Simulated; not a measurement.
Run report: RaSbPt, geometry relaxation

The run: geometry relaxation of RaSbPt (P-6m2, 3 atoms in the cell). Method and program: DFT PBEsol, scalar-relativistic, plane waves, PAW, no spin polarisation.

The structure was built on a prototype by a generator; it need not be a known phase. Figures and captions count atoms from 1; the log counts them from 0 in places.

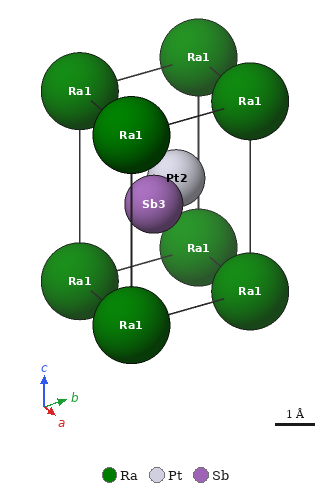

**Figure 1.** The input geometry (spheres-only view of the cell of the calculation, seen slightly off an axis; atoms are numbered from 1 in the order of the input).

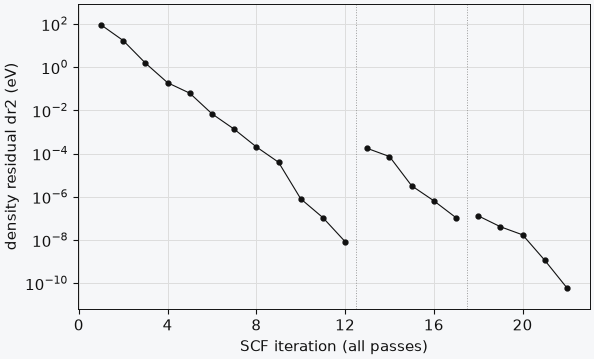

**Figure 2.** Convergence of the self-consistent field: density residual dr2 against the SCF iteration. The dotted lines part the SCF passes of the relaxation: geometry steps, rejected trials and re-solves on a re-selected basis. The passes take 12, 5 and 5 iterations.

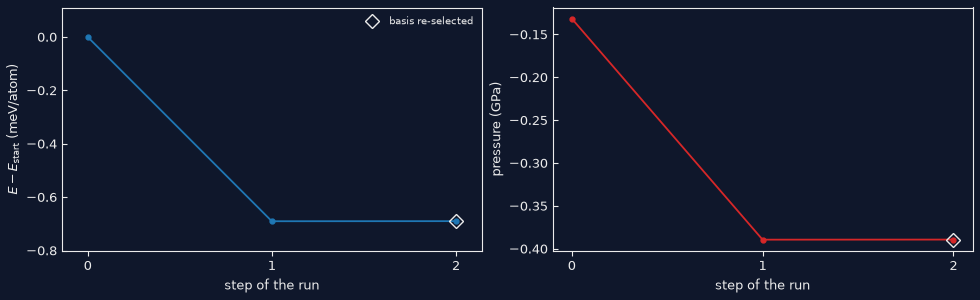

**Figure 3.** Progress of the relaxation, step by step (the first geometry is step 0 here and step 1 in the log).

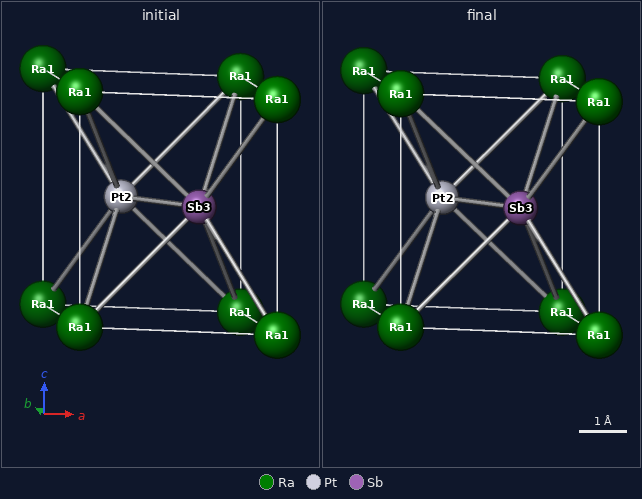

**Figure 4.** Before (left) and after (right) the relaxation, at one scale (ball-and-stick view of the cell of the calculation, seen slightly off an axis). The atoms keep their places relative to the cell (all moves are under 0.005 Å). The drawn cell changes at constant volume: a = b 4.542 → 4.562 Å (+0.5 %), c 5.122 → 5.077 Å (−0.9 %). Among the contacts that change: Pt2–Sb3 2.622 → 2.634 Å, Ra1–Pt2 3.665 → 3.658 Å, Ra1–Sb3 3.665 → 3.658 Å. The space group stays P-6m2 (No. 187). The energy falls by 0.7 meV per atom in 1 geometry step. All forces vanish by symmetry, so only the cell relaxes. The pressure goes from −0.13 to −0.39 GPa. A last SCF at the same geometry on a re-selected plane-wave basis shifts the energy by +0.0 meV per atom. (Atoms are counted from 1 in the order of the input.)

These pictures come from the run below.

The input:
```yaml
crystal:
  lattice:
    - [4.5415844135, 0.0, 0.0]
    - [-2.2707922068, 3.9331274755, 0.0]
    - [0.0, 0.0, 5.1224228185]
  atoms:
    - { symbol: Ra, position: [0.0, 0.0, 0.0] }
    - { symbol: Pt, position: [0.3333333333, 0.6666666667, 0.5] }
    - { symbol: Sb, position: [0.6666666667, 0.3333333333, 0.5] }
basis:
  ecutwfc: 600
  ecutrho_ratio: 5
kpoints:
  mp_grid: { grid: [8, 8, 8] }
hamiltonian:
  xc: pbesol
scf:
  occupations: { method: gaussian, width: 0.05 }
output:
  forces: true
  stress: true
  eigenvalues: true
relax:
  f_tol: 0.01
  max_steps: 40
  cell: { stress_tol: 0.1, fix: [volume] }
```

Launch command:
```bash
dft run input.yaml --threads 4 --pin off --max-ram 8192MiB --backend cpu --events-out ev --progress --plain --runs-dir out
```

The program's output:
```
Engine: dft, aarch64-unknown-linux-gnu
Pseudopotentials: kind: paw
Pseudopotential: Ra, paw, valence charge 20, recommended cutoff 540 eV (normal), Ra.paw
Pseudopotential: Pt, paw, valence charge 18, recommended cutoff 420 eV (normal), Pt.paw
Pseudopotential: Sb, paw, valence charge 15, recommended cutoff 420 eV (normal), Sb.paw
Functional definition: PBEsol
  exchange = pbesol_x
  correlation = pbesol_c
Crystal: 3 atoms, lattice volume = 91.500 Å³
Basis set: ecut = 600 eV, 3051 PW (Γ), exchange–correlation on 90×90×96 points (8 copies of the dense FFT grid, shifted against one another)
Bands: 32, of which v1, the nominal top of the filled ones, is band 27 counted from 1 (26 counted from 0)
Symmetry: 12 space group operations
Space group: P-6m2 (ITA 187), of the structure as read, at distance tolerance 4.5e-5 Å
k-points: 50 of 512 (time reversal used)
Non-local potential: Ra, projectors of the file, l = 0: 3, l = 1: 3, l = 2: 3, l = 3: 3
Non-local potential: Pt, projectors of the file, l = 0: 3, l = 1: 2, l = 2: 2, l = 3: 1
Non-local potential: Sb, projectors of the file, l = 0: 2, l = 1: 2, l = 2: 2, l = 3: 2
PAW form: soft (Blöchl's): semilocal exchange-correlation on the pseudo side does not see the compensation charge
PAW frozen core: Ra, regenerated for the run's functional, and the local potential with it (the file was generated under x = pbe(κ = 0.804, μ = 0.2195149727645171), c = pbe(β = 0.06672455060314922))
PAW frozen core: Pt, regenerated for the run's functional, and the local potential with it (the file was generated under x = pbe(κ = 0.804, μ = 0.2195149727645171), c = pbe(β = 0.06672455060314922))
PAW frozen core: Sb, regenerated for the run's functional, and the local potential with it (the file was generated under x = pbe(κ = 0.804, μ = 0.2195149727645171), c = pbe(β = 0.06672455060314922))
PAW one-centre angular grid: Ra, 590 points (default); XC on 64 Gauss nodes
PAW one-centre angular grid: Pt, 590 points (default); XC on 64 Gauss nodes
PAW one-centre angular grid: Sb, 590 points (default); XC on 64 Gauss nodes
Initial density: superposition of atomic densities (chi_scale 0.1, normalization cell, long waves kept (reshape's long-wave potential 0.00 eV rms))
Initial wavefunctions: pseudopotential atomic-orbital guess
Functional: x = pbesol(κ = 0.804, μ = 0.12345679012345678), c = pbesol(β = 0.046)
SCF iter   1: F=—  HF=-33990.037544 eV  |F-HF|=—  |Δ(HF+E_count)|=         —  Δρ=2.02e-1  dr2=9.18e1  ethr=3.10e-3  ⟨swp⟩=11.3  Hψ=9121  notcnv=0
preconditioner: auto → Kerker (q_TF=auto, 2.491 Å⁻¹)  [metal: Δε(μ)=0.003 eV  Ē_g=8.256 eV  σ=0.050 eV  W_gap=0.04  n_scr=22 (ndim 8)  ℏωp=18.6 eV  f_vac=0.000  D(μ)=7.79/eV (n_scr^D=84)]
SCF iter   2: F=—  HF=-33982.337837 eV  |F-HF|=—  |Δ(HF+E_count)|=    7.70e0  Δρ=8.66e-2  dr2=1.72e1  ethr=3.10e-3  ⟨swp⟩=4.5  Hψ=3739  notcnv=0  defer=26
SCF iter   3: F=—  HF=-33980.144920 eV  |F-HF|=—  |Δ(HF+E_count)|=    2.19e0  Δρ=2.25e-2  dr2=1.56e0  ethr=3.10e-3  ⟨swp⟩=5.5  Hψ=3798  notcnv=0  defer=39
SCF iter   4: F=—  HF=-33979.797538 eV  |F-HF|=—  |Δ(HF+E_count)|=   3.47e-1  Δρ=7.57e-3  dr2=1.92e-1  ethr=2.94e-3  ⟨swp⟩=3.3  Hψ=2389  notcnv=0  defer=60
SCF iter   5: F=—  HF=-33979.767588 eV  |F-HF|=—  |Δ(HF+E_count)|=   2.99e-2  Δρ=4.30e-3  dr2=6.30e-2  ethr=3.63e-4  ⟨swp⟩=3.1  Hψ=2140  notcnv=0  defer=64
SCF iter   6: F=—  HF=-33979.754064 eV  |F-HF|=—  |Δ(HF+E_count)|=   1.35e-2  Δρ=1.49e-3  dr2=7.00e-3  ethr=1.19e-4  ⟨swp⟩=3.1  Hψ=2269  notcnv=0  defer=64
SCF iter   7: F=—  HF=-33979.752755 eV  |F-HF|=—  |Δ(HF+E_count)|=   1.31e-3  Δρ=6.41e-4  dr2=1.36e-3  ethr=1.32e-5  ⟨swp⟩=1.9  Hψ=1793  notcnv=0  defer=64
SCF iter   8: F=—  HF=-33979.752507 eV  |F-HF|=—  |Δ(HF+E_count)|=   2.48e-4  Δρ=2.44e-4  dr2=2.06e-4  ethr=2.57e-6  ⟨swp⟩=2.0  Hψ=1805  notcnv=0  defer=64
SCF iter   9: F=—  HF=-33979.752476 eV  |F-HF|=—  |Δ(HF+E_count)|=   3.12e-5  Δρ=1.10e-4  dr2=4.00e-5  ethr=3.89e-7  ⟨swp⟩=2.0  Hψ=1733  notcnv=0  defer=64
SCF iter  10: F=—  HF=-33979.752526 eV  |F-HF|=—  |Δ(HF+E_count)|=   5.03e-5  Δρ=1.80e-5  dr2=8.11e-7  ethr=7.55e-8  ⟨swp⟩=2.0  Hψ=1997  notcnv=0  defer=64
SCF iter  11: F=—  HF=-33979.752526 eV  |F-HF|=—  |Δ(HF+E_count)|=   8.88e-9  Δρ=6.91e-6  dr2=1.09e-7  ethr=1.53e-9  ⟨swp⟩=2.0  Hψ=2087  notcnv=0  defer=64
SCF iter  12: F=-33979.752526 eV  HF=-33979.752526 eV  |F-HF|=1.51e-9  |Δ(HF+E_count)|=   3.96e-9  Δρ=2.40e-6  dr2=8.44e-9  ethr=1.89e-10  ⟨swp⟩=14.3  Hψ=9172  notcnv=0
SCF 1 converged in 12 iterations: F = -33979.752526 eV  dr2 = 8.44e-9
  greatest PAW one-centre occupation: 1.000 electrons in one spin orbital (limit 2), on the Pt atom at site 1 (counted from 0), in its partial waves of l = 0
relax step   1: F+E_penalty+E_count = -33979.75252639 eV  Δ(F+E_penalty+E_count) = +0.000e0 eV  max|allowed force component| = 1.110e-16 eV/Å  Δτ_max = 0.0000 Å  P = -0.131 GPa  Ω = 91.500 Å³  fix = [volume]  reactions: volume -0.131 GPa  (12 SCF iters, dr2 threshold 1.00e-7 eV, accepted)
Initial density: handed on by an earlier stage of this run
Initial wavefunctions: those handed on with the density
iter 1 solved again at ethr=4.59e-7 eV; its pass at ethr=3.10e-3 eV (dr2=2.43e-4 eV) is discarded
SCF iter   1: F=—  HF=-33979.754624 eV  |F-HF|=—  |Δ(HF+E_count)|=         —  Δρ=5.19e-4  dr2=1.75e-4  ethr=4.59e-7  ⟨swp⟩=3.0  Hψ=10608  notcnv=0
preconditioner: auto → Kerker (q_TF=auto, 2.491 Å⁻¹)  [metal: Δε(μ)=0.012 eV  Ē_g=8.917 eV  σ=0.050 eV  W_gap=0.13  n_scr=22 (ndim 8)  ℏωp=18.6 eV  f_vac=0.010  D(μ)=2.55/eV (n_scr^D=20)]
SCF iter   2: F=—  HF=-33979.754606 eV  |F-HF|=—  |Δ(HF+E_count)|=   1.80e-5  Δρ=3.09e-4  dr2=7.36e-5  ethr=3.29e-7  ⟨swp⟩=1.0  Hψ=1600  notcnv=0
SCF iter   3: F=—  HF=-33979.754597 eV  |F-HF|=—  |Δ(HF+E_count)|=   9.02e-6  Δρ=4.89e-5  dr2=3.25e-6  ethr=1.39e-7  ⟨swp⟩=2.0  Hψ=2464  notcnv=0
SCF iter   4: F=—  HF=-33979.754597 eV  |F-HF|=—  |Δ(HF+E_count)|=   2.31e-7  Δρ=2.12e-5  dr2=6.55e-7  ethr=6.13e-9  ⟨swp⟩=2.0  Hψ=1919  notcnv=0
SCF iter   5: F=-33979.754597 eV  HF=-33979.754597 eV  |F-HF|=6.51e-8  |Δ(HF+E_count)|=   7.12e-8  Δρ=7.56e-6  dr2=1.08e-7  ethr=5.66e-10  ⟨swp⟩=7.0  Hψ=7518  notcnv=0
SCF 2 converged in 5 iterations: F = -33979.754597 eV  dr2 = 1.08e-7
relax step   2: F+E_penalty+E_count = -33979.75459671 eV  Δ(F+E_penalty+E_count) = -2.070e-3 eV  max|allowed force component| = 8.018e-17 eV/Å  Δτ_max = 0.0000 Å  P = -0.389 GPa  Ω = 91.500 Å³  energy of the carried Pulay correction = +2.728e-7 eV  fix = [volume]  reactions: volume -0.389 GPa  (5 SCF iters, dr2 threshold 3.00e-7 eV, accepted)
Initial wavefunctions: pseudopotential atomic-orbital guess (no wavefunctions were taken with the density)
iter 1 solved again at ethr=5.14e-7 eV; its pass at ethr=3.10e-3 eV (dr2=2.73e-4 eV) is discarded
SCF iter   1: F=—  HF=-33979.754511 eV  |F-HF|=—  |Δ(HF+E_count)|=         —  Δρ=2.81e-5  dr2=1.32e-7  ethr=5.14e-7  ⟨swp⟩=3.6  Hψ=12045  notcnv=0
eigensolver tolerance schedule: the retry pair's looser diagonalisation over-reported the residual by 2066.26 of it (diagonalisation noise at 0.52 of the residual, at the tolerance the schedule requests for it); recorded, not acted on — ethr = c·dr2/N_el stays at c = 1.0e-1
preconditioner: auto → Kerker (q_TF=auto, 2.491 Å⁻¹)  [metal: Δε(μ)=0.012 eV  Ē_g=8.917 eV  σ=0.050 eV  W_gap=0.14  n_scr=22 (ndim 8)  ℏωp=18.6 eV  f_vac=0.009  D(μ)=2.53/eV (n_scr^D=20)]
SCF iter   2: F=—  HF=-33979.754595 eV  |F-HF|=—  |Δ(HF+E_count)|=   8.46e-5  Δρ=1.42e-5  dr2=4.13e-8  ethr=2.49e-10  ⟨swp⟩=3.4  Hψ=3692  notcnv=0
SCF iter   3: F=—  HF=-33979.754596 eV  |F-HF|=—  |Δ(HF+E_count)|=   4.08e-7  Δρ=3.61e-6  dr2=1.74e-8  ethr=7.80e-11  ⟨swp⟩=1.0  Hψ=1600  notcnv=0
SCF iter   4: F=—  HF=-33979.754596 eV  |F-HF|=—  |Δ(HF+E_count)|=   1.44e-9  Δρ=2.43e-6  dr2=1.15e-9  ethr=3.29e-11  ⟨swp⟩=2.1  Hψ=1890  notcnv=0
SCF iter   5: F=-33979.754596 eV  HF=-33979.754596 eV  |F-HF|=7.28e-12  |Δ(HF+E_count)|=   1.21e-8  Δρ=2.55e-7  dr2=6.06e-11  ethr=1.00e-12  ⟨swp⟩=5.1  Hψ=8269  notcnv=0
SCF 3 converged in 5 iterations: F = -33979.754596 eV  dr2 = 6.06e-11
relax step   3: F+E_penalty+E_count = -33979.75459570 eV  Δ(F+E_penalty+E_count) = +1.015e-6 eV  max|allowed force component| = 4.934e-17 eV/Å  Δτ_max = 0.0000 Å  P = -0.389 GPa  Ω = 91.500 Å³  fix = [volume]  reactions: volume -0.389 GPa  stress off target by 5.87e-2 GPa on what of the cell is left free  SCF on the basis re-selected at this cell (its energy is not comparable with the rows above)  (5 SCF iters)
basis re-selected at this cell: Δ(F+E_penalty+E_count) = +1.015e-6 eV, ΔP = +0.000 GPa vs the last step (what re-selecting the basis moved, of the pressure what is left beyond the Pulay correction that the steps carried, after the strain that the cell walked since its last selection, with what the two solves' SCF thresholds leave and, on support functions, any second-order correction that the steps lacked; it is no measure of the basis error at this ecutwfc). This SCF's stress stands 5.87e-2 GPa from its target on what of the cell is left free (relax.cell.stress_tol is 1.00e-1 GPa) and its largest allowed force component is 4.93e-17 eV/Å (relax.f_tol is 1.00e-2 eV/Å): within both
SCF converged after 5 iterations
Free energy (F): -33979.754596 eV
Harris-Foulkes:  -33979.754596 eV  (|F-HF|=7.28e-12)
Internal energy: -33979.751430 eV  (E = F + TS)
E sigma→0 (E₀):  -33979.753013 eV
Entropy (-TS):   -0.003166 eV (-1.055 meV/atom)
Fermi energy:    12.210829 eV
--- Per-component energies (eV) ---
  E_band       = -955.106378
  E_kinetic    = 1175.018395
  E_local      = -6764.757737  (includes V_loc(G=0)·N_el)
  E_nonlocal   = 1058.110726
  E_hartree    = 2693.055835
  E_xc         = -992.901492
  E_vxc        = -596.285999  (∫ρ·V_xc dr)
  E_paw        = -25079.187059  (= ΣΔE_a)
  E_vpaw       = -1213.304070  (= ΣTr[D̂ρ^β])
  E_aug_tail   = 0.000282  (compensation charges beyond the density's cutoff)
  E_ewald      = -6069.927433
  E_core_change = 0.837053  (= ΣΔE_core)
  E_smearing   = -0.003166  (= −TS)
  E_closure    = -0.000000  (closes the sum)
  Σ components = -33979.754596   (vs F -33979.754596, Δ=0.00e0)
--- Forces (eV/Å), atoms counted from 1 ---
  atom   1  Ra     0.00000000    -0.00000000     0.00000000
  atom   2  Pt    -0.00000000     0.00000000     0.00000000
  atom   3  Sb     0.00000000     0.00000000     0.00000000
  max |Σ_I F_I| component: 9.25e-17 eV/Å
--- Stress (GPa, compression-positive) ---
       -0.418596      -0.000000       0.000000
       -0.000000      -0.418596       0.000000
        0.000000       0.000000      -0.330605
  P = ⅓ Tr σ = -0.3893 GPa (-3.893 kbar)
--- Band table (eV; the first three rows and the last of 50) ---
  k-point 0: bands = ["-85.4609", "-51.0365", "-51.0365", "-51.0084", "-51.0084", "-51.0055", "-39.7570", "-39.7570", "-39.5059", "-17.1155", "-16.0312", "-16.0312", "-16.0082", "-16.0022", "-16.0022", "1.0312", "1.2559", "1.2559", "2.1272", "8.1291", "8.1291", "9.4103", "9.8700", "9.8700", "11.4790", "13.1484", "13.4977", "13.4977", "13.9430", "17.1053", "17.1053", "17.2910"]
  k-point 1: bands = ["-85.4609", "-51.0365", "-51.0365", "-51.0084", "-51.0084", "-51.0055", "-39.7570", "-39.7570", "-39.5059", "-17.1149", "-16.0312", "-16.0312", "-16.0082", "-16.0022", "-16.0022", "0.8315", "1.2593", "1.2593", "2.3916", "8.1128", "8.1128", "9.4015", "9.8678", "9.8678", "11.1199", "13.2850", "13.5727", "13.5727", "14.2367", "16.5928", "16.5928", "17.5681"]
  k-point 2: bands = ["-85.4609", "-51.0365", "-51.0365", "-51.0084", "-51.0084", "-51.0055", "-39.7570", "-39.7570", "-39.5059", "-17.1133", "-16.0312", "-16.0312", "-16.0081", "-16.0023", "-16.0023", "0.5146", "1.2677", "1.2677", "2.8774", "8.0750", "8.0750", "9.3079", "9.8584", "9.8584", "10.5593", "13.6328", "13.7907", "13.7907", "14.7073", "16.1332", "16.1332", "16.9287"]
  k-point 49: bands = ["-85.4608", "-51.0365", "-51.0365", "-51.0084", "-51.0084", "-51.0055", "-39.7575", "-39.7570", "-39.5059", "-17.0904", "-16.0384", "-16.0362", "-16.0035", "-16.0023", "-15.9997", "0.7790", "0.9523", "0.9552", "3.1528", "7.4371", "9.2246", "9.3421", "9.7243", "10.0579", "10.1591", "10.8034", "12.0195", "13.6250", "16.8752", "17.1163", "17.7444", "17.7719"]
--- Relaxed structure (2 steps of the walk, 2 accepted, 1 SCFs on fresh bases) ---
  F+E_penalty+E_count = -33979.75459570 eV   max|allowed force component| = 4.934e-17 eV/Å   (the final SCF, on the basis selected at the relaxed cell)
  cell:  # Å, volume = 91.4999 Å³
    - [4.562046630178303, 2.8997750892958002e-11, 0.0]
    - [-2.2810233151142643, 3.9508482749691045, 0.0]
    - [0.0, 0.0, 5.076574510712725]
  atoms:
    - { symbol: Ra, position: [-5.518890688717618e-35, -2.6115671139674717e-34, 0.0] }
    - { symbol: Pt, position: [0.3333333333333333, 0.6666666666666665, 0.4999999999999999] }
    - { symbol: Sb, position: [0.6666666666666667, 0.33333333333333326, 0.4999999999999999] }
```

Trajectory as extended XYZ (Å, eV, eV/Å), 3 frames, from step=1 to step=3:
```
3
Lattice="4.5416 0.0000 0.0000 -2.2708 3.9331 0.0000 0.0000 0.0000 5.1224" Properties=species:S:1:pos:R:3:forces:R:3 step=1 energy=-33979.75253 pressure_GPa=-0.13
Ra    0.0000    0.0000    0.0000    0.0000   0.0000   0.0000
Pt    0.0000    2.6221    2.5612    0.0000   0.0000   0.0000
Sb    2.2708    1.3110    2.5612    0.0000   0.0000   0.0000
3
Lattice="4.5620 0.0000 0.0000 -2.2810 3.9508 0.0000 0.0000 0.0000 5.0766" Properties=species:S:1:pos:R:3:forces:R:3 step=2 energy=-33979.75460 pressure_GPa=-0.39
Ra    0.0000    0.0000    0.0000    0.0000   0.0000   0.0000
Pt    0.0000    2.6339    2.5383    0.0000   0.0000   0.0000
Sb    2.2810    1.3169    2.5383    0.0000   0.0000   0.0000
3
Lattice="4.5620 0.0000 0.0000 -2.2810 3.9508 0.0000 0.0000 0.0000 5.0766" Properties=species:S:1:pos:R:3:forces:R:3 step=3 energy=-33979.75460 pressure_GPa=-0.39
Ra    0.0000    0.0000    0.0000    0.0000   0.0000   0.0000
Pt    0.0000    2.6339    2.5383    0.0000   0.0000   0.0000
Sb    2.2810    1.3169    2.5383    0.0000   0.0000   0.0000
```

Summary:

| quantity | value |
| --- | --- |
| outcome | converged |
| space group (tolerance 0.01 Å) | P-6m2 (187) |
| electrons treated | 53 |
| free energy | −33979.7546 eV |
| Fermi energy | 12.211 eV |
| gap on the k-point mesh | none (metallic) |
| pressure | −0.39 GPa |
| final volume | 91.50 Å³ |
| largest force (length of the vector) at the end | under 0.001 eV/Å |
| final cell | a = 4.562 Å, b = 4.562 Å, c = 5.077 Å, α = 90.00°, β = 90.00°, γ = 120.00° |
| hardware | 4 threads of Arm Neoverse V2, 24 GiB of memory available, shared host |
| wall time | 21 s (CPU time 80 s) |
| peak memory | 0.73 GiB |

Remarks:

Spin–orbit coupling is left out, which matters for Pt and Ra.
